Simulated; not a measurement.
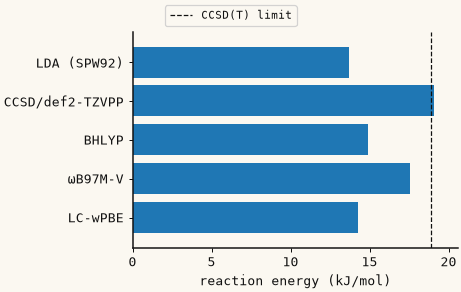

Electronic reaction energy of SiSbNH₅OF (N[SiH](F)[O][SbH2]) + CH₄O (CO) → CH₆FNOSi (CO[SiH](N)F) + SbH₃O ([OH][SbH2]) (SMILES in brackets) at several levels (functionals in def2-TZVPP unless a basis is named), isolated molecules at PBE0-D4 triple-zeta geometries, minima by their frequencies, no zero-point or thermal terms. The line is frozen-core CCSD(T) at the basis limit (MP2 extrapolated from triple and quadruple zeta, plus CCSD(T) less MP2 in a smaller set). No dispersion term is added to BHLYP and LC-wPBE. The distance of CCSD/def2-TZVPP to the limit includes basis error. Core potentials past Kr.

> Which level comes closest to the line (CCSD(T) limit), and which misses most?

Closest CCSD/def2-TZVPP (19.1 kJ/mol), against 18.9 kJ/mol; farthest LDA (SPW92) (13.7 kJ/mol).

> What range do the values span, the line included?

From 13.7 kJ/mol (LDA (SPW92)) to 19.1 kJ/mol (CCSD/def2-TZVPP).

Note: outer-core shells are correlated without core-valence functions, which makes the correlated values less sure; spin-orbit coupling is left out, and with Sb it can shift these values; one conformer of each flexible molecule.
